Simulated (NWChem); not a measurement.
C₂H₅InO, SMILES C[C](=O)[InH2], singlet, geometry in Å:

```xyz
9

C     -1.0403     2.3916     0.0001
C      0.0696     1.3721    -0.0003
O      1.2547     1.6731    -0.0007
In    -0.0552    -0.8694    -0.0001
H     -0.6370     3.4253    -0.0024
H     -1.6876     2.2271    -0.8874
H     -1.6835     2.2301     0.8911
H      0.1485    -1.7076    -1.5234
H      0.1495    -1.7077     1.5230
```

Unscaled harmonic wavenumbers and double-harmonic intensities, PBE/def2-SVP in NWChem, at a geometry relaxed at this level, isolated molecule. Modes within 2 cm⁻¹ of each other count as one line, with their intensities summed. Lorentzian lines of 30 cm⁻¹ full width. Close modes add up in the curve.

Which lines are the most intense, and is the structure a minimum?

The most intense lines lie at 1703.4 cm⁻¹ (296.5 km/mol), 1670.9 cm⁻¹ (232.5 km/mol) and 568.6 cm⁻¹ (209.0 km/mol). It has no imaginary mode, so it is a minimum.

```csv
cm⁻¹,km/mol
107.0,2.6
116.8,0.0
140.7,1.1
239.7 (×2),21.8
438.6,24.2
452.8,78.0
544.9,6.8
568.6,209.0
902.7,12.5
924.0,2.3
1084.5,95.9
1290.1,35.6
1367.1,14.9
1377.4,20.5
1670.9,232.5
1703.4,296.5
1726.1,105.3
2954.2,5.9
3052.6,0.7
3073.1,13.9
```

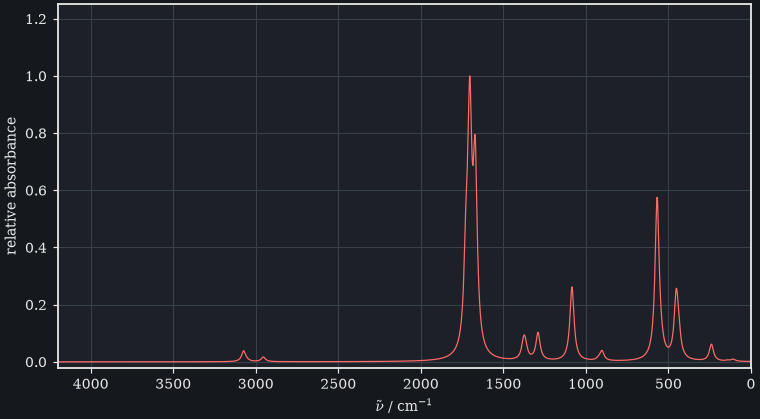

Known limits of this run: core potentials past krypton; double-zeta basis.

The NWChem run behind this (9 atoms in its input) took 6.7 min on one thread of AMD EPYC 9R45 (Zen 5). Launch command: `nwchem struct.nw > struct.out`. The host was shared, so the time is rough.
